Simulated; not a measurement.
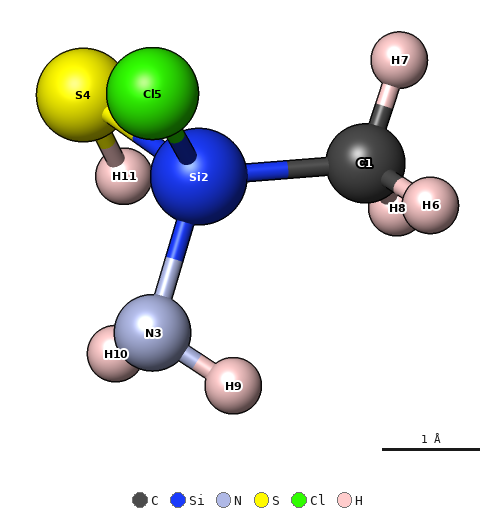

The structure as given in the input (ball-and-stick view, seen at a tilt; atoms are numbered from 1 in the order of the input). Bond lengths as drawn: Cl–Si 2.04 Å, C–H 1.07 to 1.13 Å, C–Si 1.77 Å, H–N 1.00 to 1.06 Å, H–S 1.39 Å, N–Si 1.69 Å and S–Si 2.10 Å.

## Run report: CH₆ClNSSi, geometry relaxation

- system: CH₆ClNSSi, SMILES C[Si](N)(S)Cl
- method: RKS B3LYP-D4/def2-SVP

It belongs to a series of runs on one base structure; here: end point B relaxed. Figures and captions count atoms from 1; the log counts them from 0 in places.

### The input
```yaml
crystal:
  periodic: [false, false, false]
  atoms:
    - { symbol: C, position_ang: [-1.0992, 0.8911, -0.3173] }
    - { symbol: Si, position_ang: [0.3609, 0.1072, 0.2926] }
    - { symbol: "N", position_ang: [0.976, -0.9941, -0.8335] }
    - { symbol: S, position_ang: [0.021, -1.0382, 2.0189] }
    - { symbol: Cl, position_ang: [1.8204, 1.4692, 0.6915] }
    - { symbol: H, position_ang: [-0.9463, 1.5261, -1.2405] }
    - { symbol: H, position_ang: [-1.5333, 1.6339, 0.4128] }
    - { symbol: H, position_ang: [-1.8953, 0.23, -0.5761] }
    - { symbol: H, position_ang: [0.49481, -0.8253, -1.69658] }
    - { symbol: H, position_ang: [0.59622, -1.93978, -0.53569] }
    - { symbol: H, position_ang: [-0.8658, -1.9294, 1.4321] }
basis:
  gaussian: { orbitals: def2-SVP }
hamiltonian:
  xc: b3lyp
  dispersion: d4
relax:
  f_tol: 0.015
  max_steps: 40
```

Run on 2 threads of Intel Xeon (Granite Rapids), 16 GiB of memory available, shared host.

Launched with:
```bash
dft run input.yaml --threads 2 --pin off --max-ram 3072MiB --backend cpu --events-out ev --progress --plain --runs-dir out
```

### Log
```
The last accepted step is kept in [file] (removed where the run ends without a failure and the disk answers)
Engine: dft, x86_64-unknown-linux-gnu
Functional definition: B3LYP
  parameter a0 = 0.2
  parameter ax = 0.72
  parameter ac = 0.81
  exchange = (1 - a0 - ax)*slater_x + ax*b88_x + a0*exact_x
  correlation = (1 - ac)*vwn_rpa_c + ac*lyp_c
1170 factors; integrals over basis functions are off by at most 3.4e-4 eV
mean field evaluation 1: about -33842.8449 eV, gradient 6.8e1 eV
mean field evaluation 2: about -33833.6946 eV, gradient 8.9e1 eV
mean field evaluation 4: about -33852.8586 eV, gradient 4.0e0 eV
mean field evaluation 8: about -33852.9075 eV, gradient 5.7e-2 eV
mean field -33852.90752691 eV, -1244.0714052890 hartree, gradient 3.7e-5 eV, S^2 0.000000; 0 other end points of the search recorded, 0 dependent functions left out
the calculation of the forces begins
reference -33852.90777551 eV, -1244.0714144251 hartree; 33, 33 occupied and 79, 79 virtual orbitals, 1170 factors
relax step   1: F+E_penalty+E_count = -33853.43895968 eV  Δ(F+E_penalty+E_count) = +0.000e0 eV  max|allowed force component| = 3.575e0 eV/Å  Δτ_max = 0.0000 Å  (25 SCF iters, accepted)
these checks for a lower state are left out or cut short: starts, cluster_reference, orbital_swaps, neighbouring_geometries, increment
1170 factors; integrals over basis functions are off by at most 3.2e-4 eV
mean field evaluation 16: about -33853.1374 eV, gradient 1.1e1 eV
mean field -33853.35283684 eV, -1244.0877701273 hartree, gradient 2.0e-5 eV, S^2 0.000000; 0 other end points of the search recorded, 0 dependent functions left out
[... from here on the field's lines of each further geometry are left out, up to the last ...]
relax step   2: F+E_penalty+E_count = -33853.87251171 eV  Δ(F+E_penalty+E_count) = -4.336e-1 eV  max|allowed force component| = 1.300e0 eV/Å  Δτ_max = 0.1905 Å  (29 SCF iters, accepted)
relax step   3: F+E_penalty+E_count = -33853.98147683 eV  Δ(F+E_penalty+E_count) = -1.090e-1 eV  max|allowed force component| = 7.497e-1 eV/Å  Δτ_max = 0.1651 Å  (30 SCF iters, accepted)
relax step   4: F+E_penalty+E_count = -33854.07796101 eV  Δ(F+E_penalty+E_count) = -9.648e-2 eV  max|allowed force component| = 4.367e-1 eV/Å  Δτ_max = 0.2000 Å  (28 SCF iters, accepted)
relax step   5: F+E_penalty+E_count = -33854.12826665 eV  Δ(F+E_penalty+E_count) = -5.031e-2 eV  max|allowed force component| = 2.610e-1 eV/Å  Δτ_max = 0.2000 Å  (27 SCF iters, accepted)
relax step   6: F+E_penalty+E_count = -33854.17509034 eV  Δ(F+E_penalty+E_count) = -4.682e-2 eV  max|allowed force component| = 3.474e-1 eV/Å  Δτ_max = 0.1751 Å  (28 SCF iters, accepted)
relax step   7: F+E_penalty+E_count = -33854.12252835 eV  Δ(F+E_penalty+E_count) = +5.256e-2 eV  max|allowed force component| = 1.575e0 eV/Å  Δτ_max = 0.1126 Å  (28 SCF iters, rejected (line search))
relax step   8: F+E_penalty+E_count = -33854.18714426 eV  Δ(F+E_penalty+E_count) = -1.205e-2 eV  max|allowed force component| = 4.258e-2 eV/Å  Δτ_max = 0.0563 Å  (24 SCF iters, accepted)
relax step   9: F+E_penalty+E_count = -33854.18737867 eV  Δ(F+E_penalty+E_count) = -2.344e-4 eV  max|allowed force component| = 5.203e-2 eV/Å  Δτ_max = 0.0410 Å  (24 SCF iters, accepted)
relax step  10: F+E_penalty+E_count = -33854.18780557 eV  Δ(F+E_penalty+E_count) = -4.269e-4 eV  max|allowed force component| = 5.137e-2 eV/Å  Δτ_max = 0.0252 Å  (26 SCF iters, accepted)
relax step  11: F+E_penalty+E_count = -33854.18810579 eV  Δ(F+E_penalty+E_count) = -3.002e-4 eV  max|allowed force component| = 1.740e-2 eV/Å  Δτ_max = 0.0137 Å  (23 SCF iters, accepted)
the calculation of the forces begins
reference -33853.67374151 eV, -1244.0995631564 hartree; 33, 33 occupied and 79, 79 virtual orbitals, 1170 factors
relax step  12: F+E_penalty+E_count = -33854.18825279 eV  Δ(F+E_penalty+E_count) = -1.470e-4 eV  max|allowed force component| = 1.236e-2 eV/Å  Δτ_max = 0.0171 Å  (26 SCF iters, accepted)
1170 factors; integrals over basis functions are off by at most 5.1e-4 eV
mean field evaluation 96: about -33853.6735 eV, gradient 7.3e-4 eV
```

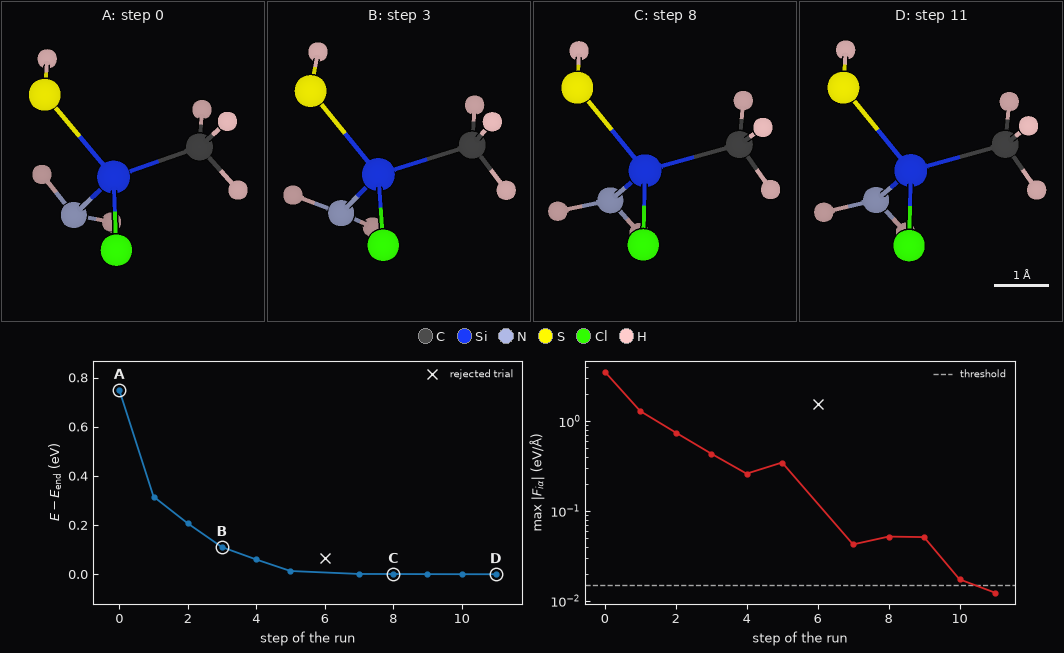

Frames of the relaxation (ball-and-stick view, seen at a tilt) above the curves, on which the letters mark them (the first geometry is step 0 here and step 1 in the log).

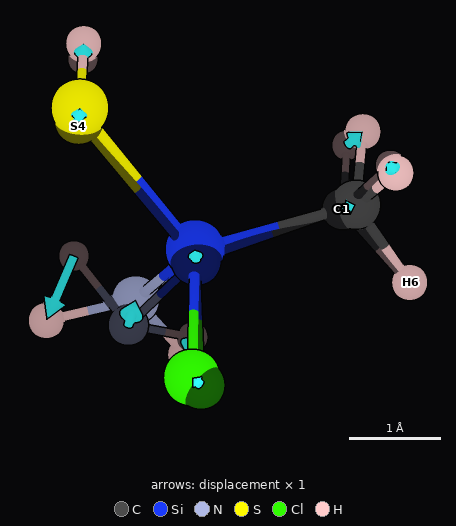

Start (faint) and end (solid) with the displacements as teal arrows, at true length (ball-and-stick view, seen at a tilt). The two geometries are laid on each other by the best rigid fit. H10 moves most after the best rigid fit: 0.78 Å. Largest moves by element: H 0.78 Å, N 0.39 Å, Si 0.16 Å, S 0.16 Å, C 0.16 Å, Cl 0.14 Å. Distances before and after: C1–Si2 1.766 → 1.866 Å, Si2–Cl5 2.036 → 2.098 Å, Si2–S4 2.099 → 2.151 Å, N3–H10 1.062 → 1.016 Å. Among the angles that change: Si2–N3–H10 105.3° → 119.4°, Si2–N3–H9 106.8° → 119.8°, H9–N3–H10 102.7° → 111.1°. Over 11 geometry steps the energy falls by 0.749 eV. The largest force component goes from 3.6 to 0.012 eV/Å. The line search rejected the trial step at point 6 (counted from 0) and went back. (Atoms are counted from 1 in the order of the input.)

```
mean field -33853.67348304 eV, -1244.0995536577 hartree, gradient 6.5e-5 eV, S^2 0.000000; 1 other end points of the search recorded, 0 dependent functions left out
the calculation of the forces begins
reference -33853.67374151 eV, -1244.0995631564 hartree; 33, 33 occupied and 79, 79 virtual orbitals, 1170 factors
Total energy: -33854.18851127 eV, -1244.1184805958 hartree
Atom 0 at    -1.201305     1.013487    -0.312299 Å, force     0.004332     0.008455    -0.002480 eV/Å
Atom 1 at     0.244811    -0.006041     0.280098 Å, force    -0.006495    -0.008670    -0.012364 eV/Å
Atom 2 at     0.632057    -1.181142    -0.912568 Å, force    -0.004407     0.003647     0.002006 eV/Å
Atom 3 at    -0.068086    -1.019645     2.151798 Å, force     0.001762     0.000919     0.011004 eV/Å
Atom 4 at     1.803421     1.326780     0.724933 Å, force     0.005523     0.008425     0.003848 eV/Å
Atom 5 at    -0.953774     1.527574    -1.255965 Å, force    -0.001425    -0.000494     0.003915 eV/Å
Atom 6 at    -1.459070     1.778994     0.434789 Å, force     0.000503    -0.002489    -0.001785 eV/Å
Atom 7 at    -2.083347     0.376357    -0.483096 Å, force    -0.000547    -0.002897     0.000295 eV/Å
Atom 8 at     0.637098    -0.920832    -1.895186 Å, force     0.000249     0.000490    -0.002419 eV/Å
Atom 9 at     1.345397    -1.876983    -0.714780 Å, force     0.003326    -0.004418    -0.001130 eV/Å
Atom 10 at    -0.967773    -1.887831     1.630506 Å, force    -0.002822    -0.002966    -0.000890 eV/Å
Dipole moment:    -0.242835    -0.249051    -0.526873 e Å
```

### Trajectory as extended XYZ (Å, eV, eV/Å), 10 of the 12 frames kept, from step=1 to step=12
```
11
Properties=species:S:1:pos:R:3:forces:R:3 step=1 energy=-33853.43896
C    -1.0992    0.8911   -0.3173   -1.6245   3.5748  -0.6843
Si    0.3609    0.1072    0.2926    1.0687  -0.3916   0.6709
N     0.9760   -0.9941   -0.8335   -0.4543  -2.6621  -0.1167
S     0.0210   -1.0382    2.0189   -0.6072  -0.8556   1.1128
Cl    1.8204    1.4692    0.6915    0.4173   0.6662   0.3853
H    -0.9463    1.5261   -1.2405    0.2223  -0.5369   0.5640
H    -1.5333    1.6339    0.4128    0.3142  -0.5935  -0.3222
H    -1.8953    0.2300   -0.5761   -0.8450  -1.0385  -0.1433
H     0.4948   -0.8253   -1.6966    0.0036   0.1115  -1.1897
H     0.5962   -1.9398   -0.5357    1.0316   1.1146  -0.5188
H    -0.8658   -1.9294    1.4321    0.4734   0.6111   0.2420
11
Properties=species:S:1:pos:R:3:forces:R:3 step=2 energy=-33853.87251
C    -1.1292    0.9261   -0.3152   -0.9943   1.2999  -0.4134
Si    0.3377    0.0313    0.2761    0.9633   0.2353   0.9564
N     0.9743   -1.0357   -0.9193   -0.7176  -1.1821   0.1288
S     0.0154   -0.9986    2.1556   -0.2706  -0.2235  -0.6058
Cl    1.7599    1.4712    0.7851    0.0409   0.0272  -0.0407
H    -0.9211    1.5309   -1.2284    0.1079  -0.2507   0.2630
H    -1.5274    1.6453    0.4325    0.2132  -0.2571  -0.1027
H    -1.9514    0.2547   -0.5743   -0.2319  -0.3154  -0.0435
H     0.5319   -0.8579   -1.8203    0.1972   0.0145  -0.2391
H     0.7131   -2.0106   -0.6683    0.5820   0.5785  -0.2656
H    -0.8739   -1.8261    1.5247    0.1100   0.0735   0.3626
11
Properties=species:S:1:pos:R:3:forces:R:3 step=3 energy=-33853.98148
C    -1.1579    0.9709   -0.3156   -0.3217   0.1137  -0.2513
Si    0.3487    0.0427    0.2543    0.2128  -0.0568   0.3532
N     0.9770   -1.0471   -0.9508   -0.7497  -0.4340   0.0973
S    -0.0129   -1.0142    2.1249   -0.0664  -0.1344  -0.2262
Cl    1.7733    1.4964    0.7749   -0.1635  -0.2714  -0.0538
H    -0.9291    1.5664   -1.2167    0.0044  -0.0124   0.0067
H    -1.5239    1.6662    0.4557    0.0904  -0.0307   0.0355
H    -1.9874    0.2839   -0.5686    0.1246   0.0232   0.0357
H     0.5500   -0.9119   -1.8745    0.2818  -0.0382   0.1696
H     0.8518   -2.0379   -0.6881    0.3296   0.5267  -0.1668
H    -0.9603   -1.8845    1.6526    0.2578   0.3145   0.0001
11
Properties=species:S:1:pos:R:3:forces:R:3 step=5 energy=-33854.12827
C    -1.1962    1.0111   -0.3049    0.0309   0.0335  -0.0808
Si    0.2892    0.0333    0.2547    0.0421  -0.2563   0.1121
N     0.8174   -1.0891   -0.9305   -0.2610   0.0092   0.1322
S    -0.0361   -1.0353    2.1052    0.0199   0.0573  -0.0031
Cl    1.7722    1.4077    0.7681    0.0788   0.0923   0.0351
H    -0.9579    1.5807   -1.2171   -0.0235   0.0294  -0.0434
H    -1.4788    1.7305    0.4791   -0.0006  -0.0212  -0.0169
H    -2.0580    0.3577   -0.5141    0.0110  -0.0114   0.0105
H     0.5223   -1.0547   -1.8983    0.0606   0.0019  -0.0725
H     1.2388   -1.9723   -0.6607    0.0522   0.0931  -0.0788
H    -0.9836   -1.8390    1.5668   -0.0104  -0.0279   0.0056
11
Properties=species:S:1:pos:R:3:forces:R:3 step=6 energy=-33854.17509
C    -1.1929    1.0122   -0.3203   -0.0201  -0.0444   0.1281
Si    0.2550    0.0038    0.2963   -0.1126   0.1170  -0.2341
N     0.6513   -1.1409   -0.9109    0.0225  -0.3474   0.2088
S    -0.0586   -1.0154    2.1651   -0.0316  -0.0382  -0.0642
Cl    1.8021    1.3432    0.7322    0.0646   0.0698   0.0779
H    -0.9361    1.5566   -1.2437    0.0317  -0.0073   0.0134
H    -1.4828    1.7460    0.4445   -0.0400   0.0786  -0.0027
H    -2.0593    0.3625   -0.5258    0.0227   0.0052   0.0013
H     0.6076   -0.9505   -1.9006   -0.0769   0.2046  -0.2465
H     1.2939   -1.8996   -0.7194    0.1107  -0.0696   0.0810
H    -0.9507   -1.8872    1.6308    0.0289   0.0315   0.0370
11
Properties=species:S:1:pos:R:3:forces:R:3 step=7 energy=-33854.12253 accepted=F
C    -1.2045    1.0269   -0.3131    0.0380  -0.0597   0.0174
Si    0.2349   -0.0071    0.2838   -0.1515   0.2639   0.1231
N     0.5635   -1.2095   -0.8946    1.5746  -0.7845  -1.3364
S    -0.0708   -1.0045    2.1593   -0.0984  -0.1153   0.0292
Cl    1.8133    1.3083    0.7206   -0.0006  -0.0203  -0.0567
H    -0.9419    1.5482   -1.2488   -0.0175  -0.0053   0.0074
H    -1.4836    1.7840    0.4345    0.0294  -0.0012   0.0129
H    -2.0788    0.3832   -0.5022    0.0081   0.0181  -0.0155
H     0.6595   -0.9327   -1.9007   -0.3615  -0.0914   1.0965
H     1.3752   -1.8563   -0.7236   -1.0859   0.7196   0.0730
H    -0.9373   -1.9098    1.6330    0.0653   0.0762   0.0491
11
Properties=species:S:1:pos:R:3:forces:R:3 step=8 energy=-33854.18714
C    -1.1954    1.0122   -0.3167   -0.0245   0.0169   0.0252
Si    0.2505    0.0004    0.2879   -0.0376  -0.0426  -0.0210
N     0.6364   -1.1677   -0.9093   -0.0001  -0.0331   0.0147
S    -0.0657   -1.0225    2.1544   -0.0251  -0.0128  -0.0052
Cl    1.8016    1.3317    0.7540    0.0236   0.0244  -0.0097
H    -0.9500    1.5107   -1.2692    0.0003   0.0072   0.0079
H    -1.4548    1.7878    0.4192    0.0050   0.0120  -0.0053
H    -2.0782    0.3723   -0.4752    0.0135  -0.0036  -0.0057
H     0.6049   -0.9265   -1.8949   -0.0011   0.0355  -0.0361
H     1.3406   -1.8753   -0.7265    0.0298  -0.0174   0.0215
H    -0.9605   -1.8924    1.6246    0.0163   0.0136   0.0137
11
Properties=species:S:1:pos:R:3:forces:R:3 step=10 energy=-33854.18781
C    -1.2000    1.0155   -0.3125   -0.0177  -0.0060  -0.0076
Si    0.2428   -0.0070    0.2821    0.0092  -0.0008  -0.0208
N     0.6374   -1.1759   -0.9140    0.0033  -0.0137  -0.0347
S    -0.0739   -1.0263    2.1510    0.0062   0.0031   0.0162
Cl    1.7976    1.3292    0.7331    0.0041  -0.0041   0.0135
H    -0.9600    1.5076   -1.2699    0.0024  -0.0023   0.0071
H    -1.4432    1.7992    0.4208    0.0040  -0.0149  -0.0001
H    -2.0889    0.3817   -0.4598   -0.0025   0.0081  -0.0032
H     0.6371   -0.9162   -1.8979    0.0044  -0.0094   0.0514
H     1.3497   -1.8745   -0.7186   -0.0222   0.0238  -0.0068
H    -0.9691   -1.9025    1.6341    0.0088   0.0163  -0.0150
11
Properties=species:S:1:pos:R:3:forces:R:3 step=11 energy=-33854.18811
C    -1.2000    1.0131   -0.3126   -0.0106  -0.0005  -0.0072
Si    0.2441   -0.0070    0.2831    0.0156   0.0081   0.0056
N     0.6348   -1.1776   -0.9124    0.0037  -0.0148  -0.0174
S    -0.0704   -1.0216    2.1545   -0.0097  -0.0056  -0.0146
Cl    1.8009    1.3263    0.7355    0.0039   0.0054  -0.0023
H    -0.9552    1.5129   -1.2646   -0.0005   0.0014   0.0044
H    -1.4511    1.7901    0.4249    0.0044  -0.0087   0.0006
H    -2.0858    0.3775   -0.4706    0.0022   0.0039  -0.0005
H     0.6292   -0.9183   -1.8956    0.0004  -0.0002   0.0166
H     1.3498   -1.8742   -0.7217   -0.0110   0.0125   0.0042
H    -0.9667   -1.8906    1.6277    0.0017  -0.0015   0.0107
11
Properties=species:S:1:pos:R:3:forces:R:3 step=12 energy=-33854.18825
C    -1.2013    1.0135   -0.3123    0.0043   0.0085  -0.0025
Si    0.2448   -0.0060    0.2801   -0.0065  -0.0087  -0.0124
N     0.6321   -1.1811   -0.9126   -0.0044   0.0036   0.0020
S    -0.0681   -1.0196    2.1518    0.0018   0.0009   0.0110
Cl    1.8034    1.3268    0.7249    0.0055   0.0084   0.0038
H    -0.9538    1.5276   -1.2560   -0.0014  -0.0005   0.0039
H    -1.4591    1.7790    0.4348    0.0005  -0.0025  -0.0018
H    -2.0833    0.3764   -0.4831   -0.0005  -0.0029   0.0003
H     0.6371   -0.9208   -1.8952    0.0002   0.0005  -0.0024
H     1.3454   -1.8770   -0.7148    0.0033  -0.0044  -0.0011
H    -0.9678   -1.8878    1.6305   -0.0028  -0.0030  -0.0009
```

### Results in brief

```csv
quantity,value
outcome,converged
total energy,−33854.1885 eV
mean-field energy,−33853.6737 eV
largest force (length of the vector) at the end,0.016 eV/Å
wall time,28 s (CPU time 52 s)
peak memory,0.29 GiB
```
